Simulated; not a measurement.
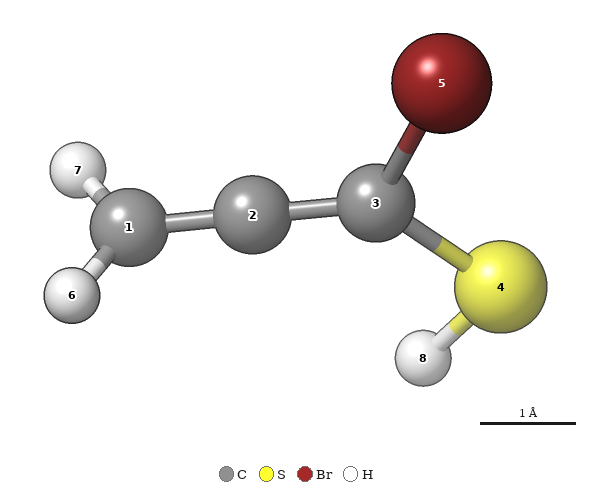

**Figure 1.** The structure as given in the input (ball-and-stick view, seen at a tilt; atoms are numbered from 1 in the order of the input). Bond lengths as drawn: Br–C 1.92 Å, C–C 1.32 Å, C–H 1.11 Å, C–S 1.78 Å and H–S 1.37 Å.

## Geometry relaxation of C$_{3}$H$_{3}$BrS

- system: C$_{3}$H$_{3}$BrS
- method: RKS PBE0-D4/def2-SVP

Figures and captions count atoms from 1; the log counts them from 0 in places.

Input:
```yaml
crystal:
  periodic: [false, false, false]
  atoms:
    - { symbol: C, position_ang: [0.463106, 1.341446, 0.791761] }
    - { symbol: C, position_ang: [0.110627, 0.374681, -0.032374] }
    - { symbol: C, position_ang: [-0.241864, -0.597639, -0.847032] }
    - { symbol: S, position_ang: [-0.636145, -2.282929, -0.44279] }
    - { symbol: Br, position_ang: [-0.388695, -0.289947, -2.734145] }
    - { symbol: H, position_ang: [1.52279, 1.531239, 1.045219] }
    - { symbol: H, position_ang: [-0.285363, 2.006797, 1.261244] }
    - { symbol: H, position_ang: [-0.452356, -2.140749, 0.902316] }
basis:
  gaussian: { orbitals: def2-SVP }
hamiltonian:
  xc: pbe0
  dispersion: d4
output:
  forces: true
relax:
  f_tol: 0.003
  max_steps: 120
```

Hardware: 1 thread of Arm Neoverse V1, 24 GiB of memory available, shared host.

Run as:
```bash
dft run input.yaml --threads 1 --pin off --max-ram 2560MiB --backend cpu --events-out ev --progress --plain --runs-dir out
```

What the program printed:
```
The last accepted step is kept in [file] (removed where the run ends without a failure and the disk answers)
Engine: dft, aarch64-unknown-linux-gnu
Functional definition: PBE0
  parameter a = 0.25
  parameter kappa = 0.804
  parameter beta = 0.06672455060314922
  exchange = (1 - a)*pbe_x(kappa = kappa, mu = beta*pi^2/3) + a*exact_x
  correlation = pbe_c(beta = beta)
1167 factors; integrals over basis functions are off by at most 3.9e-4 eV
mean field evaluation 1: about -84004.7940 eV, gradient 4.1e1 eV
mean field evaluation 2: about -83999.8629 eV, gradient 5.7e1 eV
mean field evaluation 4: about -84009.4696 eV, gradient 6.0e0 eV
mean field evaluation 8: about -84009.5873 eV, gradient 4.2e-1 eV
mean field evaluation 16: about -84009.5877 eV, gradient 1.8e-5 eV
mean field -84009.58774232 eV, -3087.2954057865 hartree, gradient 1.8e-5 eV, S^2 0.000000; 0 other end points of the search recorded, 0 dependent functions left out
the calculation of the forces begins
reference -84009.58776733 eV, -3087.2954067055 hartree; 36, 36 occupied and 71, 71 virtual orbitals, 1167 factors
relax step   1: F+E_penalty+E_count = -84009.77697417 eV  Δ(F+E_penalty+E_count) = +0.000e0 eV  max|allowed force component| = 4.032e-1 eV/Å  Δτ_max = 0.0000 Å  (29 SCF iters, accepted)
these checks for a lower state are left out or cut short: starts, cluster_reference, orbital_swaps, neighbouring_geometries, increment
1167 factors; integrals over basis functions are off by at most 3.8e-4 eV
mean field -84009.60350525 eV, -3087.2959850633 hartree, gradient 1.0e-5 eV, S^2 0.000000; 0 other end points of the search recorded, 0 dependent functions left out
the calculation of the forces begins
reference -84009.60353018 eV, -3087.2959859796 hartree; 36, 36 occupied and 71, 71 virtual orbitals, 1167 factors
relax step   2: F+E_penalty+E_count = -84009.79381380 eV  Δ(F+E_penalty+E_count) = -1.684e-2 eV  max|allowed force component| = 1.346e-1 eV/Å  Δτ_max = 0.0230 Å  (34 SCF iters, accepted)
these checks for a lower state are left out or cut short: starts, cluster_reference, orbital_swaps, neighbouring_geometries, increment
1167 factors; integrals over basis functions are off by at most 3.8e-4 eV
mean field -84009.58162670 eV, -3087.2951810418 hartree, gradient 1.6e-5 eV, S^2 0.000000; 0 other end points of the search recorded, 0 dependent functions left out
the calculation of the forces begins
reference -84009.58165159 eV, -3087.2951819563 hartree; 36, 36 occupied and 71, 71 virtual orbitals, 1167 factors
relax step   3: F+E_penalty+E_count = -84009.77246292 eV  Δ(F+E_penalty+E_count) = +2.135e-2 eV  max|allowed force component| = 5.062e-1 eV/Å  Δτ_max = 0.1085 Å  (31 SCF iters, rejected (line search))
these checks for a lower state are left out or cut short: starts, cluster_reference, orbital_swaps, neighbouring_geometries, increment
1167 factors; integrals over basis functions are off by at most 3.7e-4 eV
mean field evaluation 32: about -84009.5699 eV, gradient 7.9e-1 eV
mean field -84009.60389441 eV, -3087.2959993649 hartree, gradient 1.0e-5 eV, S^2 0.000000; 0 other end points of the search recorded, 0 dependent functions left out
the calculation of the forces begins
reference -84009.60391932 eV, -3087.2960002802 hartree; 36, 36 occupied and 71, 71 virtual orbitals, 1167 factors
relax step   4: F+E_penalty+E_count = -84009.79438302 eV  Δ(F+E_penalty+E_count) = -5.692e-4 eV  max|allowed force component| = 8.993e-2 eV/Å  Δτ_max = 0.0184 Å  (34 SCF iters, accepted)
these checks for a lower state are left out or cut short: starts, cluster_reference, orbital_swaps, neighbouring_geometries, increment
1167 factors; integrals over basis functions are off by at most 3.7e-4 eV
mean field -84009.60294268 eV, -3087.2959643894 hartree, gradient 1.0e-5 eV, S^2 0.000000; 0 other end points of the search recorded, 0 dependent functions left out
the calculation of the forces begins
reference -84009.60296759 eV, -3087.2959653049 hartree; 36, 36 occupied and 71, 71 virtual orbitals, 1167 factors
relax step   5: F+E_penalty+E_count = -84009.79355900 eV  Δ(F+E_penalty+E_count) = +8.240e-4 eV  max|allowed force component| = 8.533e-2 eV/Å  Δτ_max = 0.0385 Å  (34 SCF iters, rejected (line search))
these checks for a lower state are left out or cut short: starts, cluster_reference, orbital_swaps, neighbouring_geometries, increment
1167 factors; integrals over basis functions are off by at most 3.7e-4 eV
mean field -84009.60469925 eV, -3087.2960289421 hartree, gradient 1.0e-5 eV, S^2 0.000000; 0 other end points of the search recorded, 0 dependent functions left out
the calculation of the forces begins
reference -84009.60472415 eV, -3087.2960298573 hartree; 36, 36 occupied and 71, 71 virtual orbitals, 1167 factors
relax step   6: F+E_penalty+E_count = -84009.79537158 eV  Δ(F+E_penalty+E_count) = -9.886e-4 eV  max|allowed force component| = 9.413e-3 eV/Å  Δτ_max = 0.0091 Å  (35 SCF iters, accepted)
these checks for a lower state are left out or cut short: starts, cluster_reference, orbital_swaps, neighbouring_geometries, increment
1167 factors; integrals over basis functions are off by at most 3.7e-4 eV
mean field -84009.60469823 eV, -3087.2960289048 hartree, gradient 1.8e-5 eV, S^2 0.000000; 0 other end points of the search recorded, 0 dependent functions left out
the calculation of the forces begins
reference -84009.60472313 eV, -3087.2960298199 hartree; 36, 36 occupied and 71, 71 virtual orbitals, 1167 factors
relax step   7: F+E_penalty+E_count = -84009.79537709 eV  Δ(F+E_penalty+E_count) = -5.512e-6 eV  max|allowed force component| = 4.188e-3 eV/Å  Δτ_max = 0.0032 Å  (24 SCF iters, accepted)
these checks for a lower state are left out or cut short: starts, cluster_reference, orbital_swaps, neighbouring_geometries, increment
1167 factors; integrals over basis functions are off by at most 3.7e-4 eV
mean field -84009.60470757 eV, -3087.2960292478 hartree, gradient 2.2e-5 eV, S^2 0.000000; 0 other end points of the search recorded, 0 dependent functions left out
the calculation of the forces begins
reference -84009.60473247 eV, -3087.2960301629 hartree; 36, 36 occupied and 71, 71 virtual orbitals, 1167 factors
relax step   8: F+E_penalty+E_count = -84009.79537921 eV  Δ(F+E_penalty+E_count) = -2.112e-6 eV  max|allowed force component| = 4.243e-3 eV/Å  Δτ_max = 0.0007 Å  (21 SCF iters, accepted)
these checks for a lower state are left out or cut short: starts, cluster_reference, orbital_swaps, neighbouring_geometries, increment
1167 factors; integrals over basis functions are off by at most 3.7e-4 eV
mean field evaluation 64: about -84009.6047 eV, gradient 1.5e-2 eV
mean field -84009.60470611 eV, -3087.2960291942 hartree, gradient 1.6e-5 eV, S^2 0.000000; 0 other end points of the search recorded, 0 dependent functions left out
the calculation of the forces begins
reference -84009.60473101 eV, -3087.2960301094 hartree; 36, 36 occupied and 71, 71 virtual orbitals, 1167 factors
relax step   9: F+E_penalty+E_count = -84009.79537992 eV  Δ(F+E_penalty+E_count) = -7.116e-7 eV  max|allowed force component| = 4.312e-4 eV/Å  Δτ_max = 0.0003 Å  (21 SCF iters, accepted)
```

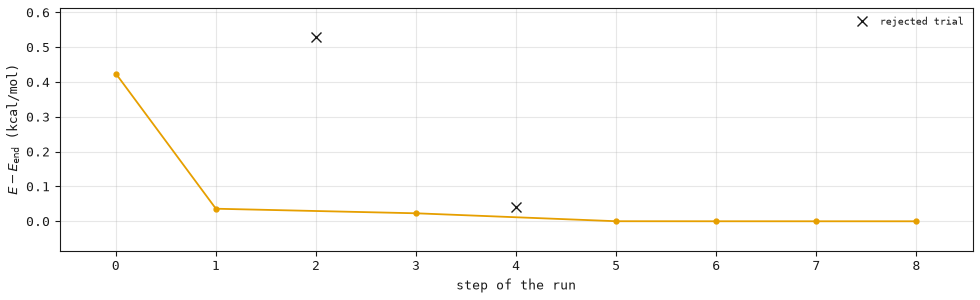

**Figure 2.** Progress of the relaxation, step by step (the first geometry is step 0 here and step 1 in the log).

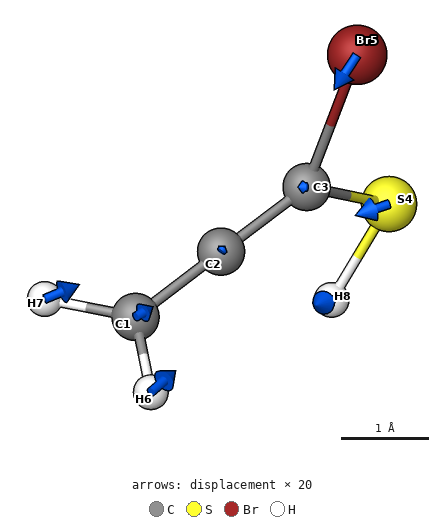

**Figure 3.** The starting structure with the displacements as blue arrows, magnified 20 times (ball-and-stick view, seen at a tilt). The two geometries are laid on each other by the best rigid fit. The largest moves after the best rigid fit, 0.025 Å, are those of Br5 and H6. By element the largest moves are Br 0.025 Å, H 0.025 Å, S 0.023 Å, C 0.015 Å. Among the contacts that change: C3–Br5 1.918 → 1.897 Å, S4–H8 1.365 → 1.352 Å, C3–S4 1.777 → 1.767 Å, C1–C2 1.318 → 1.309 Å. After 8 geometry steps the energy has fallen by 0.42 kcal/mol. The largest force component goes from 0.4 to 0.00043 eV/Å. The line search rejected the trial steps at points 2, 4 (counted from 0) and went back. (Atoms are counted from 1 in the order of the input.)

```
1167 factors; integrals over basis functions are off by at most 3.7e-4 eV
mean field -84009.60470611 eV, -3087.2960291942 hartree, gradient 1.6e-5 eV, S^2 0.000000; 1 other end points of the search recorded, 0 dependent functions left out
the calculation of the forces begins
reference -84009.60473101 eV, -3087.2960301094 hartree; 36, 36 occupied and 71, 71 virtual orbitals, 1167 factors
Total energy: -84009.79540482 eV, -3087.3030372425 hartree
Atom 0 at     0.458671     1.328860     0.785802 Å, force     0.000080     0.000065     0.000237 eV/Å
Atom 1 at     0.108475     0.372156    -0.035470 Å, force     0.000070     0.000130    -0.000273 eV/Å
Atom 2 at    -0.242251    -0.591581    -0.845779 Å, force    -0.000122    -0.000303    -0.000208 eV/Å
Atom 3 at    -0.635581    -2.263329    -0.431629 Å, force    -0.000004     0.000178    -0.000353 eV/Å
Atom 4 at    -0.380756    -0.281587    -2.711737 Å, force     0.000007    -0.000020     0.000138 eV/Å
Atom 5 at     1.510955     1.511306     1.035945 Å, force    -0.000196     0.000022     0.000017 eV/Å
Atom 6 at    -0.286958     1.986996     1.248456 Å, force     0.000123    -0.000021     0.000011 eV/Å
Atom 7 at    -0.440455    -2.119922     0.898611 Å, force     0.000042    -0.000051     0.000431 eV/Å
Dipole moment:     0.089176     0.146784     0.425959 e Å
```

Trajectory as extended XYZ (Å, eV, eV/Å), 9 frames, from step=1 to step=9:
```
8
Properties=species:S:1:pos:R:3:forces:R:3 step=1 energy=-84009.77697
C     0.4631    1.3414    0.7918   -0.0767  -0.2089  -0.1708
C     0.1106    0.3747   -0.0324   -0.0120  -0.0354  -0.0412
C    -0.2419   -0.5976   -0.8470    0.0807   0.2830   0.1073
S    -0.6361   -2.2829   -0.4428    0.1143   0.3315   0.2731
Br   -0.3887   -0.2899   -2.7341    0.0420  -0.0399   0.4032
H     1.5228    1.5312    1.0452   -0.2860  -0.0842  -0.0998
H    -0.2854    2.0068    1.2612    0.1796  -0.2104  -0.1533
H    -0.4524   -2.1407    0.9023   -0.0418  -0.0357  -0.3187
8
Properties=species:S:1:pos:R:3:forces:R:3 step=2 energy=-84009.79381
C     0.4601    1.3312    0.7876    0.0082   0.0298  -0.0104
C     0.1101    0.3719   -0.0327    0.0088   0.0092   0.0307
C    -0.2399   -0.5930   -0.8424   -0.0292  -0.0521  -0.0848
S    -0.6357   -2.2710   -0.4367    0.0564   0.1346   0.1074
Br   -0.3793   -0.2809   -2.7151    0.0047  -0.0133   0.1255
H     1.5149    1.5262    1.0274   -0.0745  -0.0395  -0.0088
H    -0.2864    1.9882    1.2559    0.0426  -0.0532  -0.0419
H    -0.4517   -2.1298    0.9001   -0.0169  -0.0155  -0.1178
8
Properties=species:S:1:pos:R:3:forces:R:3 step=3 energy=-84009.77246 accepted=F
C     0.4582    1.3504    0.7534    0.2633  -0.2011   0.5062
C     0.1008    0.3850   -0.0513   -0.0253   0.0601   0.0049
C    -0.2568   -0.5848   -0.8474    0.0502  -0.1093  -0.1323
S    -0.6113   -2.2637   -0.4256   -0.0925   0.0367  -0.0107
Br   -0.4033   -0.2832   -2.7126    0.0263  -0.0269  -0.0623
H     1.5034    1.4463    1.1000   -0.2130   0.1518  -0.2836
H    -0.2823    2.0061    1.2246   -0.0234   0.0823  -0.0419
H    -0.4165   -2.1132    0.9031    0.0145   0.0064   0.0198
8
Properties=species:S:1:pos:R:3:forces:R:3 step=4 energy=-84009.79438
C     0.4593    1.3271    0.7898   -0.0277  -0.0385  -0.0543
C     0.1091    0.3700   -0.0334    0.0169   0.0771  -0.0325
C    -0.2409   -0.5892   -0.8503   -0.0130  -0.0765   0.0400
S    -0.6323   -2.2645   -0.4324    0.0313   0.0755   0.0676
Br   -0.3815   -0.2863   -2.7193    0.0064   0.0163   0.0725
H     1.5131    1.5165    1.0312   -0.0278  -0.0149   0.0105
H    -0.2882    1.9816    1.2570    0.0278  -0.0219  -0.0140
H    -0.4465   -2.1122    0.9017   -0.0139  -0.0172  -0.0899
8
Properties=species:S:1:pos:R:3:forces:R:3 step=5 energy=-84009.79356 accepted=F
C     0.4575    1.3311    0.7839    0.0621   0.0100   0.0613
C     0.1053    0.3738   -0.0359   -0.0064   0.0214   0.0028
C    -0.2469   -0.5895   -0.8457    0.0081  -0.0494  -0.0171
S    -0.6286   -2.2657   -0.4326   -0.0262   0.0435   0.0205
Br   -0.3914   -0.2805   -2.7119    0.0246  -0.0039   0.0092
H     1.5100    1.4906    1.0595   -0.0853   0.0235  -0.0650
H    -0.2847    2.0066    1.2291    0.0218  -0.0423   0.0094
H    -0.4292   -2.1234    0.8979    0.0013  -0.0028  -0.0213
8
Properties=species:S:1:pos:R:3:forces:R:3 step=6 energy=-84009.79537
C     0.4589    1.3291    0.7858    0.0018   0.0012   0.0037
C     0.1088    0.3721   -0.0351   -0.0003   0.0012  -0.0067
C    -0.2417   -0.5915   -0.8457    0.0004   0.0022   0.0004
S    -0.6338   -2.2633   -0.4321   -0.0021  -0.0094   0.0044
Br   -0.3812   -0.2818   -2.7118    0.0006   0.0017   0.0034
H     1.5114    1.5124    1.0347   -0.0044   0.0007   0.0008
H    -0.2872    1.9862    1.2494    0.0034   0.0000  -0.0008
H    -0.4432   -2.1203    0.8990    0.0006   0.0024  -0.0050
8
Properties=species:S:1:pos:R:3:forces:R:3 step=7 energy=-84009.79538
C     0.4587    1.3288    0.7858   -0.0006  -0.0001   0.0010
C     0.1084    0.3721   -0.0355    0.0003  -0.0018  -0.0013
C    -0.2424   -0.5916   -0.8458    0.0010   0.0007   0.0029
S    -0.6362   -2.2633   -0.4317    0.0020   0.0024   0.0042
Br   -0.3803   -0.2818   -2.7116   -0.0012   0.0013  -0.0039
H     1.5111    1.5115    1.0356   -0.0025  -0.0008   0.0004
H    -0.2871    1.9865    1.2489    0.0021   0.0004  -0.0013
H    -0.4401   -2.1195    0.8985   -0.0011  -0.0022  -0.0019
8
Properties=species:S:1:pos:R:3:forces:R:3 step=8 energy=-84009.79538
C     0.4586    1.3288    0.7858    0.0002  -0.0003   0.0000
C     0.1085    0.3721   -0.0355    0.0001   0.0006   0.0001
C    -0.2423   -0.5916   -0.8459   -0.0003  -0.0018   0.0013
S    -0.6356   -2.2634   -0.4314   -0.0001   0.0014  -0.0042
Br   -0.3807   -0.2813   -2.7118   -0.0003  -0.0014   0.0010
H     1.5109    1.5113    1.0359    0.0004   0.0000   0.0001
H    -0.2869    1.9869    1.2484   -0.0005   0.0003   0.0002
H    -0.4405   -2.1200    0.8988    0.0005   0.0010   0.0016
8
Properties=species:S:1:pos:R:3:forces:R:3 step=9 energy=-84009.79538
C     0.4587    1.3289    0.7858    0.0001   0.0001   0.0002
C     0.1085    0.3722   -0.0355    0.0001   0.0001  -0.0003
C    -0.2423   -0.5916   -0.8458   -0.0001  -0.0003  -0.0002
S    -0.6356   -2.2633   -0.4316    0.0000   0.0002  -0.0004
Br   -0.3808   -0.2816   -2.7117    0.0000   0.0000   0.0001
H     1.5110    1.5113    1.0359   -0.0002   0.0000   0.0000
H    -0.2870    1.9870    1.2485    0.0001   0.0000   0.0000
H    -0.4405   -2.1199    0.8986    0.0000  -0.0001   0.0004
```

Key numbers:

- outcome: converged
- total energy: −84009.7954 eV
- mean-field energy: −84009.6047 eV
- largest force (length of the vector) at the end: under 0.001 eV/Å
- wall time: 62 s
- peak memory: 0.26 GiB
